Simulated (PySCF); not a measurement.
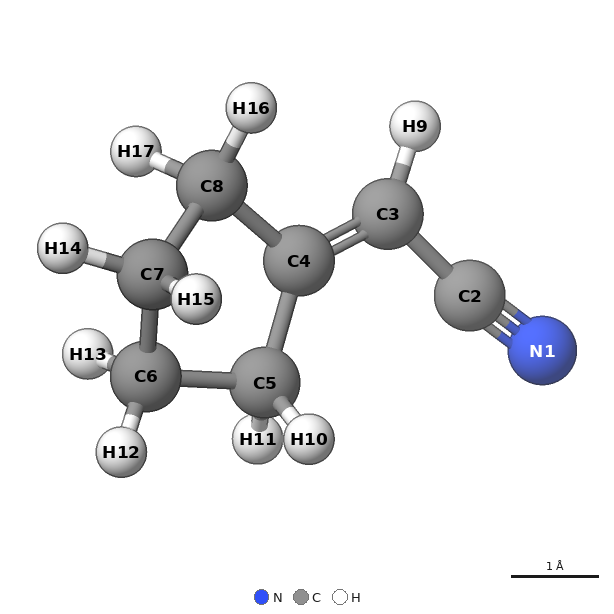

Geometry: a frame of a GFN2-xTB molecular-dynamics simulation, not a minimum.

Which atoms are bonded, and how long are the bonds? Leave out bonds to hydrogen.

```
 bond  length (Å)   order
N1–C2       1.140  triple
C2–C3       1.454  single
C3–C4       1.363  double
C4–C5       1.475  single
C4–C8       1.518  single
C5–C6       1.530  single
C6–C7       1.455  single
C7–C8       1.534  single
```

The PBE0/pcSseg-1 NMR shielding run behind this (17 atoms in its input) took 76 s of wall time on one thread (processor not recorded).
